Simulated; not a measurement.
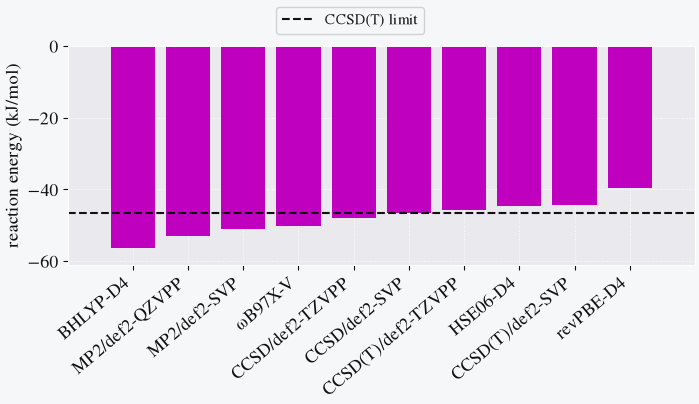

Electronic reaction energy of B₂GeH₆ (B[BH][GeH3]) + H₂Se ([SeH2]) → GeH₄Se ([GeH3][SeH]) + B₂H₄ (BB) (SMILES in brackets) at several levels (functionals in def2-TZVPP unless a basis is named), isolated molecules at PBE0-D4 triple-zeta geometries, minima by their frequencies, no zero-point or thermal terms. The line is frozen-core CCSD(T) at the basis limit (MP2 extrapolated from triple and quadruple zeta, plus CCSD(T) less MP2 in a smaller set). The distance of MP2/def2-QZVPP, MP2/def2-SVP, CCSD/def2-TZVPP, CCSD/def2-SVP, CCSD(T)/def2-TZVPP and CCSD(T)/def2-SVP to the limit includes basis error.

> What range do the values span, the line included?

From −56.5 kJ/mol (BHLYP-D4) to −39.7 kJ/mol (revPBE-D4).

> Which level comes closest to the line (CCSD(T) limit), and which misses most?

Closest CCSD/def2-SVP (−46.6 kJ/mol), against −46.5 kJ/mol; farthest BHLYP-D4 (−56.5 kJ/mol).

Known limits of this run: no scalar relativity up to krypton; outer-core shells are correlated without core-valence functions, which makes the correlated values less sure.
